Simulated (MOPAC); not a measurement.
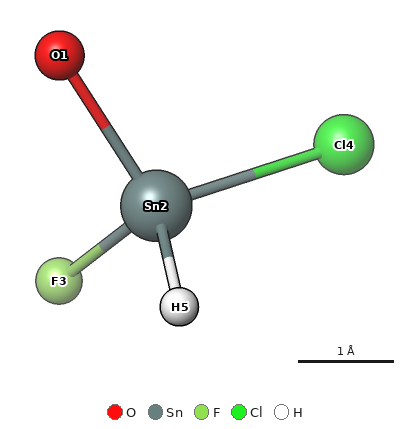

Figure 1. The structure as given in the input (ball-and-stick view, seen at a tilt; atoms are numbered from 1 in the order of the input). Sticks mark near contacts. Bond lengths as drawn: Cl–Sn 2.34 Å, F–Sn 1.91 Å, H–Sn 1.67 Å and O–Sn 1.95 Å.

# SnHClOF: single-point calculation

SnHClOF, multiplicity 2, computed with PM3, ROHF (MOPAC 23.2.5).

The geometry was optimised with PM3.

Log
```
MOPAC v23.2.5
PM3 CALCULATION RESULTS

 *  PM3        - The PM3 Hamiltonian to be used
 *  DOUBLET    - SPIN STATE DEFINED AS A DOUBLET
 *  RHF        - RESTRICTED HARTREE-FOCK CALCULATION
 *  OPEN(M,N)  - THERE ARE 1 ELECTRONS IN 1 LEVELS
 *  1SCF       - DO 1 SCF AND THEN STOP
 *  THREADS=1  - MULTI-THREADING NOT USED
 *  AUX        - OUTPUT AUXILIARY INFORMATION
PM3 OPEN(1,1) 1SCF DOUBLET RHF THREADS=1 AUX(PRECISION=6)
 ClFHOSn, PM3
 [O][SnH]([F])[Cl]
   ATOM   CHEMICAL          X               Y               Z
  NUMBER   SYMBOL      (ANGSTROMS)     (ANGSTROMS)     (ANGSTROMS)

     1       O          1.02550100  *   1.25752800  *   1.04356900  *
     2      Sn         -0.05230900  *   0.10562500  *  -0.10096300  *
     3       F          1.22877200  *  -0.93037700  *  -1.07573000  *
     4      Cl         -1.14601700  *  -1.50850300  *   1.20124100  *
     5       H         -1.07043100  *   0.95871000  *  -1.11995900  *

          CARTESIAN COORDINATES

    NO.       ATOM           X           Y           Z

     1         O          1.0255      1.2575      1.0436
     2        Sn         -0.0523      0.1056     -0.1010
     3         F          1.2288     -0.9304     -1.0757
     4        Cl         -1.1460     -1.5085      1.2012
     5         H         -1.0704      0.9587     -1.1200

           Empirical Formula: H O Sn F Cl  =     5 atoms

      MOLECULAR POINT GROUP   :   C1

 DOUBLET STATE CALCULATION

      THERE ARE   12 DOUBLY FILLED LEVELS

      RHF CALCULATION, NO. OF DOUBLY OCCUPIED LEVELS = 12

                       NO. OF SINGLY OCCUPIED LEVELS =    1

 -------------------------------------------------------------------------------
 PM3 OPEN(1,1) 1SCF DOUBLET RHF THREADS=1 AUX(PRECISION=6)
 ClFHOSn, PM3
 [O][SnH]([F])[Cl]

     1SCF WAS SPECIFIED, SO BFGS WAS NOT USED
     SCF FIELD WAS ACHIEVED

                              PM3 CALCULATION

          FINAL HEAT OF FORMATION =        -49.75518 KCAL/MOL =    -208.17567 KJ/MOL

          COSMO AREA              =        117.29 SQUARE ANGSTROMS
          COSMO VOLUME            =        106.44 CUBIC ANGSTROMS

          IONIZATION POTENTIAL    =         13.679777 EV          STATE:   1 DOUBLET A
          HOMO (SOMO) LUMO (EV)   =      -11.758 ( -8.272) -2.488
          NO. OF FILLED LEVELS    =         12
          AND NO. OF OPEN LEVELS  =          1
          MOLECULAR WEIGHT        =        190.1487         POINT GROUP:  C1

          MOLECULAR DIMENSIONS (Angstroms)

            Atom       Atom       Distance
           Cl     4    O     1     3.52012
            H     5    F     3     2.97528
           Cl     4    F     3     2.20936

          SCF CALCULATIONS        =          1

          WALL-CLOCK TIME         =      0.031 SECONDS
          COMPUTATION TIME        =      0.037 SECONDS

   ATOM   CHEMICAL          X               Y               Z
  NUMBER   SYMBOL      (ANGSTROMS)     (ANGSTROMS)     (ANGSTROMS)

     1       O          1.02550100  *   1.25752800  *   1.04356900  *
     2      Sn         -0.05230900  *   0.10562500  *  -0.10096300  *
     3       F          1.22877200  *  -0.93037700  *  -1.07573000  *
     4      Cl         -1.14601700  *  -1.50850300  *   1.20124100  *
     5       H         -1.07043100  *   0.95871000  *  -1.11995900  *

                             CARTESIAN COORDINATES

   1    O        1.025501000     1.257528000     1.043569000
   2   Sn       -0.052309000     0.105625000    -0.100963000
   3    F        1.228772000    -0.930377000    -1.075730000
   4   Cl       -1.146017000    -1.508503000     1.201241000
   5    H       -1.070431000     0.958710000    -1.119959000

           Empirical Formula: H O Sn F Cl  =     5 atoms

      MOLECULAR POINT GROUP   :   C1

                  EIGENVALUES
 -55.68687 -32.85782 -21.12343 -17.75812 -16.42084 -16.19540 -15.34173 -13.79598
 -13.36146 -12.79949 -11.86432 -11.75810  -8.27151  -2.48815  -0.50821  -0.15790
   0.20103

              NET ATOMIC CHARGES AND DIPOLE CONTRIBUTIONS

  ATOM NO.   TYPE          CHARGE      No. of ELECS.   s-Pop       p-Pop
    1          O          -0.380754        6.3808     1.91130     4.46946
    2         Sn           1.169270        2.8307     1.04561     1.78512
    3          F          -0.379378        7.3794     1.66816     5.71122
    4         Cl          -0.279947        7.2799     1.97808     5.30187
    5          H          -0.129191        1.1292     1.12919
 DIPOLE           X         Y         Z       TOTAL
 POINT-CHG.    -2.203     1.422    -1.436     2.990
 HYBRID         0.282     0.186    -0.145     0.368
 SUM           -1.921     1.608    -1.581     2.962

          ATOMIC ORBITAL ELECTRON POPULATIONS

     Atom    s        px        py        pz
    1  O   1.91130   1.79867   1.28085   1.38994
    2 Sn   1.04561   0.60191   0.58207   0.60115
    3  F   1.66816   1.87956   1.91262   1.91905
    4 Cl   1.97808   1.84923   1.67195   1.78069
    5  H   1.12919

 *                    *
 * JOB ENDED NORMALLY *
 *                    *

 TOTAL JOB TIME:             0.03 SECONDS

 == MOPAC DONE ==
```

The run was set up as follows.

The input (job.mop)
```
PM3 OPEN(1,1) 1SCF DOUBLET RHF THREADS=1 AUX(PRECISION=6)
ClFHOSn, PM3
[O][SnH]([F])[Cl]
O      1.025501 +1     1.257528 +1     1.043569 +1
Sn    -0.052309 +1     0.105625 +1    -0.100963 +1
F      1.228772 +1    -0.930377 +1    -1.075730 +1
Cl    -1.146017 +1    -1.508503 +1     1.201241 +1
H     -1.070431 +1     0.958710 +1    -1.119959 +1
```

Launched with:
```bash
mopac job.mop
```

Key numbers

```tsv
quantity	value
outcome	converged
heat of formation	−49.76 kcal/mol
basis functions	17
dipole moment	2.96 D
hardware	1 thread of Arm Neoverse V1, 24 GiB of memory available, shared host
peak memory	0.072 GiB
```

MOPAC's energies along a path are heats of formation.
